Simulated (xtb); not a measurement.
**GFN2-xTB run of C3H4ClSi (SMILES C#C[Si](C)Cl)**

Aim: a structure relaxation of C3H4ClSi. 

The calculation is run with xtb 6.7.1.

2 further runs of the same task are left out: 1 that didn't finish, 1 set aside as unsound or not needed.

## Step 1: The system as given

The species is C3H4ClSi (9 atoms), meant as a doublet with charge 0. SMILES: `C#C[Si](C)Cl`. Geometry: a rough force-field guess. The run starts from this shape.

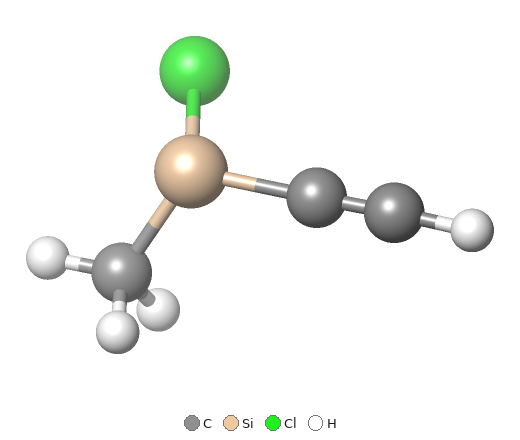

Viewed from a chosen angle; carbon grey, silicon light orange, chlorine green, hydrogen white.

## Step 2: A structure relaxation at GFN2-xTB

Input file .CHRG:

```
0
```

Input file .UHF:

```
1
```

Input file struc.xyz:

```xyz
9

C     -0.62160     1.57120    -1.94880
C     -0.06120     0.85690    -1.25810
Si     0.86530    -0.31020    -0.17200
C     -0.09620    -1.16480     1.07010
Cl     2.34450     0.74300     0.82110
H     -1.21070     2.30940    -2.58290
H      0.44130    -1.85970     1.69810
H     -0.62710    -0.44700     1.73530
H     -0.94600    -1.74520     0.62010
```

The run is started by

```console
$ xtb struc.xyz --opt --json | tee struc.out
```

The program printed:

```text
* xtb version 6.7.1
   ID    Z sym.   atoms
    1    6 C      1, 2, 4
    2   14 Si     3
    3   17 Cl     5
    4    1 H      6-9

           -------------------------------------------------
          |                Calculation Setup                |
           -------------------------------------------------

          program call               : xtb struc.xyz --opt --json
          coordinate file            : struc.xyz
          omp threads                :                     1

           -------------------------------------------------
          |                 G F N 2 - x T B                 |
           -------------------------------------------------

      * Hamiltonian:
        H0-scaling (s, p, d)           1.850000    2.230000    2.230000
        zeta-weighting                 0.500000
      * Dispersion:
        s8                             2.700000
        a1                             0.520000
        a2                             5.000000
        s9                             5.000000
      * Repulsion:
        kExp                           1.500000    1.000000
        rExp                           1.000000
      * Coulomb:
        alpha                          2.000000
        third order                    shell-resolved
        anisotropic                    true
        a3                             3.000000
        a5                             4.000000
        cn-shift                       1.200000
        cn-exp                         4.000000
        max-rad                        5.000000

          ...................................................
          :                      SETUP                      :
          :.................................................:
          :  # basis functions                  36          :
          :  # atomic orbitals                  34          :
          :  # shells                           16          :
          :  # electrons                        27          :
          :  max. iterations                   250          :
          :  Hamiltonian                  GFN2-xTB          :
          :  restarted?                      false          :
          :  GBSA solvation                  false          :
          :  PC potential                    false          :
          :  electronic temp.          300.0000000     K    :
          :  accuracy                    1.0000000          :
          :  -> integral cutoff          0.2500000E+02      :
          :  -> integral neglect         0.1000000E-07      :
          :  -> SCF convergence          0.1000000E-05 Eh   :
          :  -> wf. convergence          0.1000000E-03 e    :
          :  Broyden damping             0.4000000          :
          :  net charge                          0          :
          :  unpaired electrons                  1          :
          ...................................................

 iter      E             dE          RMSdq      gap      omega  full diag
   1    -14.8708688 -0.148709E+02  0.635E+00    2.41       0.0  T
   2    -14.8862061 -0.153373E-01  0.353E+00    2.56       1.0  T
   3    -14.8862697 -0.635622E-04  0.104E+00    2.45       1.0  T
[... 11 lines of this table left out ...]
  15    -14.8880508 -0.210639E-08  0.396E-04    2.58      84.2  T

   *** convergence criteria satisfied after 15 iterations ***

         #    Occupation            Energy/Eh            Energy/eV
      -------------------------------------------------------------
         1        2.0000           -1.0439664             -28.4078
       ...           ...                  ...                  ...
         8        2.0000           -0.4470649             -12.1653
         9        2.0000           -0.4420302             -12.0283
        10        2.0000           -0.4396274             -11.9629
[... 8 lines of this table left out ...]
        19                         -0.0674463              -1.8353
       ...                                ...                  ...
        34                          1.6986880              46.2237
      -------------------------------------------------------------
                  HL-Gap            0.0946449 Eh            2.5754 eV
             Fermi-level           -0.3036749 Eh           -8.2634 eV

 SCC (total)                   0 d,  0 h,  0 min,  0.007 sec
 SCC setup                      ...        0 min,  0.000 sec (  1.270%)
 Dispersion                     ...        0 min,  0.000 sec (  0.580%)
 classical contributions        ...        0 min,  0.000 sec (  0.121%)
 integral evaluation            ...        0 min,  0.001 sec ( 11.812%)
 iterations                     ...        0 min,  0.004 sec ( 62.869%)
 molecular gradient             ...        0 min,  0.001 sec ( 21.611%)
 printout                       ...        0 min,  0.000 sec (  1.564%)

[... 3 lines left out ...]
         :: total energy             -14.622548017058 Eh    ::
[... 32 lines left out ...]
          :   energy convergence         0.5000000E-05 Eh   :
          :   grad. convergence          0.1000000E-02 Eh/α :
[... 26 lines left out ...]
 * total energy  :   -14.6225480 Eh     change       -0.5100063E-09 Eh
[... 16 lines left out ...]
 * total energy  :   -14.6414063 Eh     change       -0.1885831E-01 Eh
[... 16 lines left out ...]
 * total energy  :   -14.6429774 Eh     change       -0.1571061E-02 Eh
[... 16 lines left out ...]
 * total energy  :   -14.6424811 Eh     change        0.4963393E-03 Eh
[... 16 lines left out ...]
 * total energy  :   -14.6433161 Eh     change       -0.8350555E-03 Eh
[... 16 lines left out ...]
 * total energy  :   -14.6433653 Eh     change       -0.4921703E-04 Eh
[... 16 lines left out ...]
 * total energy  :   -14.6433892 Eh     change       -0.2391619E-04 Eh
[... 16 lines left out ...]
 * total energy  :   -14.6434174 Eh     change       -0.2816447E-04 Eh
[... 16 lines left out ...]
 * total energy  :   -14.6434293 Eh     change       -0.1193579E-04 Eh
[... 16 lines left out ...]
 * total energy  :   -14.6434454 Eh     change       -0.1601297E-04 Eh
[... 16 lines left out ...]
 * total energy  :   -14.6434566 Eh     change       -0.1120883E-04 Eh
[... 18 lines left out ...]
 * total energy  :   -14.6434631 Eh     change       -0.6516058E-05 Eh
[... 16 lines left out ...]
 * total energy  :   -14.6434648 Eh     change       -0.1681532E-05 Eh
[... 4 lines left out ...]
   *** GEOMETRY OPTIMIZATION CONVERGED AFTER 13 ITERATIONS ***
[... 2 lines left out ...]
 total energy gain   :        -0.0209167 Eh      -13.1255 kcal/mol
[... 15 lines left out ...]
 final structure:
[... 31 lines left out ...]
          |                Final Singlepoint                |
[... 18 lines left out ...]
          :  -> SCF convergence          0.1000000E-05 Eh   :
          :  -> wf. convergence          0.1000000E-03 e    :
[... 10 lines left out ...]
   *** convergence criteria satisfied after 3 iterations ***
[... 16 lines left out ...]
 SCC (total)                   0 d,  0 h,  0 min,  0.003 sec
 SCC setup                      ...        0 min,  0.000 sec (  1.283%)
 Dispersion                     ...        0 min,  0.000 sec (  0.752%)
 classical contributions        ...        0 min,  0.000 sec (  0.179%)
 integral evaluation            ...        0 min,  0.001 sec ( 21.395%)
 iterations                     ...        0 min,  0.001 sec ( 31.305%)
 molecular gradient             ...        0 min,  0.001 sec ( 41.662%)
 printout                       ...        0 min,  0.000 sec (  3.056%)

         :::::::::::::::::::::::::::::::::::::::::::::::::::::
         ::                     SUMMARY                     ::
         :::::::::::::::::::::::::::::::::::::::::::::::::::::
         :: total energy             -14.643464759161 Eh    ::
         :: gradient norm              0.000681136826 Eh/a0 ::
         :: HOMO-LUMO gap              2.311253422247 eV    ::
         ::.................................................::
         :: SCC energy               -14.860640243184 Eh    ::
         :: -> isotropic ES            0.018137997698 Eh    ::
         :: -> anisotropic ES         -0.004475620088 Eh    ::
         :: -> anisotropic XC          0.009805270705 Eh    ::
         :: -> dispersion             -0.006182634865 Eh    ::
         :: repulsion energy           0.217175484024 Eh    ::
         :: add. restraining           0.000000000000 Eh    ::
         :: total charge              -0.000000000000 e     ::
         :::::::::::::::::::::::::::::::::::::::::::::::::::::

           -------------------------------------------------
          |                Property Printout                |
           -------------------------------------------------

    * Orbital Energies and Occupations

         #    Occupation            Energy/Eh            Energy/eV
      -------------------------------------------------------------
         1        2.0000           -1.0484797             -28.5306
         2        2.0000           -0.6938401             -18.8803
         3        2.0000           -0.6055150             -16.4769
[... 21 lines of this table left out ...]
        25                          0.0470429               1.2801
       ...                                ...                  ...
        34                          1.3297224              36.1836
      -------------------------------------------------------------
                  HL-Gap            0.0849370 Eh            2.3113 eV
             Fermi-level           -0.3053992 Eh           -8.3103 eV

     #   Z          covCN         q      C6AA      α(0)
     1   6          1.910    -0.077    33.196     9.305
     2   6          1.863    -0.102    33.958     9.413
     3  14          2.562     0.445   177.802    29.253
[... 5 lines of this table left out ...]
     9   1          0.925     0.034     2.526     2.485

 Mol. C6AA /au·bohr⁶  :       2107.180617
 Mol. C8AA /au·bohr⁸  :      82160.354350
 Mol. α(0) /au        :         80.543565

Wiberg/Mayer (AO) data.
largest (>0.10) Wiberg bond orders for each atom

 ---------------------------------------------------------------------------
     #   Z sym  total        # sym  WBO       # sym  WBO       # sym  WBO
 ---------------------------------------------------------------------------
     1   6      3.966 --     2      2.847     6      0.967     3      0.119
     2   6      3.955 --     1      2.847     3      0.988
     3  14      3.069 --     5      1.031     2      0.988     4      0.891
                             1      0.119
     4   6      3.986 --     9      0.994     7      0.987     8      0.982
                             3      0.891
     5  17      1.162 --     3      1.031
     6   1      0.993 --     1      0.967
     7   1      0.998 --     4      0.987
     8   1      0.998 --     4      0.982
     9   1      0.999 --     4      0.994
 ---------------------------------------------------------------------------

Topologies differ in total number of bonds
Writing topology from bond orders to xtbtopo.mol

molecular dipole:
                 x           y           z       tot (Debye)
 q only:       -0.617      -0.562      -0.519
   full:       -0.482      -0.274       0.002       1.409
molecular quadrupole (traceless):
                xx          xy          yy          xz          yz          zz
 q only:       -4.058      -3.925       2.000      -2.455      -1.306       2.059
  q+dip:       -3.630      -3.980       1.659       1.461      -4.165       1.970
   full:       -2.998      -2.390       1.496       0.244      -2.676       1.502

           -------------------------------------------------
          |                Geometry Summary                 |
           -------------------------------------------------

      molecular mass/u    :      103.6024070
   center of mass at/Å    :        0.9379306       0.3356614       0.0046003
  moments of inertia/u·Å² :        0.1243445E+03   0.2271021E+03   0.3334731E+03
rotational constants/cm⁻¹ :        0.1355720E+00   0.7422931E-01   0.5055170E-01

 * 6 selected distances

     #   Z          #   Z                                           value/Å
     1   6          2   6                                         1.2071670
     3  14          4   6                                         1.8984361
     3  14          5  17                                         2.0475059 (max)
     4   6          7   1                                         1.0862450
     4   6          8   1                                         1.0887195
     4   6          9   1                                         1.0850591 (min)

 * 4 distinct bonds (by element types)

   Z      Z             #   av. dist./Å        max./Å        min./Å
   1 H    6 C           3     1.0866745     1.0887195     1.0850591
   6 C    6 C           1     1.2071670     1.2071670     1.2071670
   6 C   14 Si          1     1.8984361     1.8984361     1.8984361
  14 Si  17 Cl          1     2.0475059     2.0475059     2.0475059

optimized geometry written to: xtbopt.xyz

           -------------------------------------------------
          | TOTAL ENERGY              -14.643464759161 Eh   |
          | GRADIENT NORM               0.000681136826 Eh/α |
          | HOMO-LUMO GAP               2.311253422247 eV   |
           -------------------------------------------------

------------------------------------------------------------------------
------------------------------------------------------------------------
 total:
 * wall-time:     0 d,  0 h,  0 min,  0.080 sec
 *  cpu-time:     0 d,  0 h,  0 min,  0.080 sec
 * ratio c/w:     0.998 speedup
 SCF:
 * wall-time:     0 d,  0 h,  0 min,  0.007 sec
 *  cpu-time:     0 d,  0 h,  0 min,  0.007 sec
 * ratio c/w:     1.000 speedup
 ANC optimizer:
 * wall-time:     0 d,  0 h,  0 min,  0.066 sec
 *  cpu-time:     0 d,  0 h,  0 min,  0.066 sec
 * ratio c/w:     0.998 speedup
```

Standard error:

```text
normal termination of xtb
```

Wall time 0.094 s (1 thread of Arm Neoverse V1, shared host).

The path in brief:

```csv
step,energy from the first frame kept (eV)
0,0.0000
1,-0.5132
2,-0.5559
3,-0.5424
4,-0.5651
5,-0.5665
6,-0.5671
7,-0.5679
8,-0.5682
9,-0.5686
10,-0.5689
11,-0.5691
12,-0.5692
```

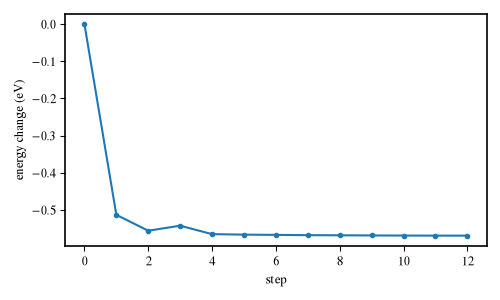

Energy along the run.

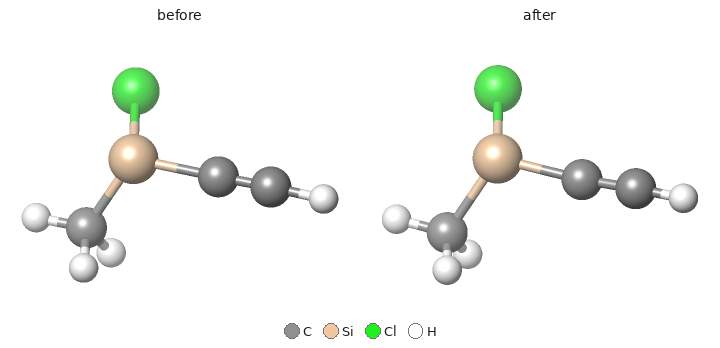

Before and after, at one scale.

After the run. Bond lengths: C1–C2 1.207 Å, C2–Si3 1.835 Å, Si3–C4 1.898 Å, Si3–Cl5 2.048 Å, C1–H6 1.052 Å, C4–H7 1.086 Å, C4–H8 1.089 Å, C4–H9 1.085 Å. Some angles: C1–C2–Si3 171.2°, C2–Si3–C4 113.2°, C2–Si3–Cl5 110.3°, C4–Si3–Cl5 110.6°, C2–C1–H6 176.5°, Si3–C4–H7 111.4°, Si3–C4–H8 110.2°, Si3–C4–H9 111.1°, H7–C4–H8 107.8°, H7–C4–H9 108.2°.

## Step 3: Results

Level: GFN2-xTB.

| quantity | value |
| --- | --- |
| total energy at the end | -14.64346 Eh |
| dipole moment | 1.41 D |
| HOMO energy (partly filled) | -8.10 eV |
| LUMO energy | -5.79 eV |
| dispersion energy | -16.23 kJ/mol |
| mean polarisability (D4 model) | 80.5 bohr³ |

At the final geometry: Bond lengths: C1–C2 1.207 Å, C2–Si3 1.835 Å, Si3–C4 1.898 Å, Si3–Cl5 2.048 Å, C1–H6 1.052 Å, C4–H7 1.086 Å, C4–H8 1.089 Å, C4–H9 1.085 Å. Some angles: C1–C2–Si3 171.2°, C2–Si3–C4 113.2°, C2–Si3–Cl5 110.3°, C4–Si3–Cl5 110.6°, C2–C1–H6 176.5°, Si3–C4–H7 111.4°, Si3–C4–H8 110.2°, Si3–C4–H9 111.1°, H7–C4–H8 107.8°, H7–C4–H9 108.2°. The optimisation took 13 steps and changed the energy by -0.569 eV.
